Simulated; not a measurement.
```
CELL_PARAMETERS angstrom
-2.88783 2.88783 0.00000
2.88783 0.00000 2.88783
11.55134 11.55134 -11.55134
ATOMIC_POSITIONS crystal
Mo 0.33333 0.66667 0.66667
Mo 0.66667 0.33333 0.33333
Mo 0.00000 0.00000 0.00000
Se 0.66667 0.33333 0.70833
Se 0.00000 0.00000 0.37500
Se 0.33333 0.66667 0.04167
Mo 0.66667 0.33333 0.83333
Mo 0.00000 0.00000 0.50000
Mo 0.33333 0.66667 0.16667
Se 0.00000 0.00000 0.87500
Se 0.33333 0.66667 0.54167
Se 0.66667 0.33333 0.20833
```

Space group F-43m (the run itself found R3m); started from the zinc blende prototype, which need not be the ambient phase; not relaxed (largest force 0.5 eV/Å); computed pressure about 15 GPa in this cell; the SCF solution may not be the lowest one; Hubbard U of 4.38 eV on Mo d only; the program warned that another magnetic order may lie lower; spin-polarised.

These are results of DFT r2SCAN+U, scalar-relativistic, plane waves, PAW, not measurements.

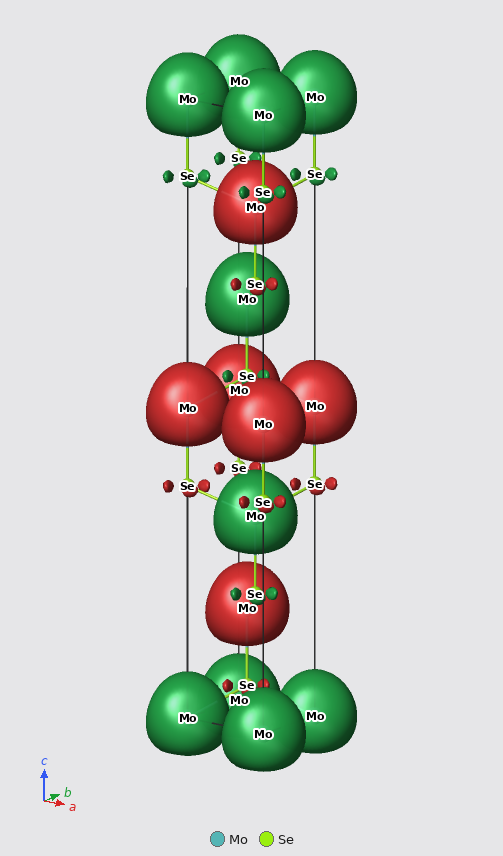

MoSe. Isosurfaces of the spin density at +0.08 (green) and −0.08 e/Å³ (red), seen slightly off an axis. Sticks mark near contacts.

Core electrons are frozen (PAW), and the valence fields are smoothed inside the atomic spheres.

Question: Where is the spin, and how is it ordered?

Answer: The largest spin moments sit on Mo: +2.7 μB (×3) and −2.7 μB (×3) in one cell of 12 atoms, with smaller moments on other sites: Se (±0.15 μB): antiferromagnetic in this solution, which needn't be the ground state, with some nearest magnetic neighbours parallel and some opposed. The cell of the calculation (4 atoms) carries 0.0 μB of net spin moment.

The r2SCAN+U single point behind this (4 atoms in its input) needed 71 s of wall time on one thread of Intel Xeon 6975P-C (Granite Rapids), with a peak memory of 1.3 GiB. Command: `dft run input.yaml --threads 1 --pin off --max-ram 2560MiB --backend cpu --events-out ev --progress --plain --runs-dir out`. The host was shared, and the program was a development build.
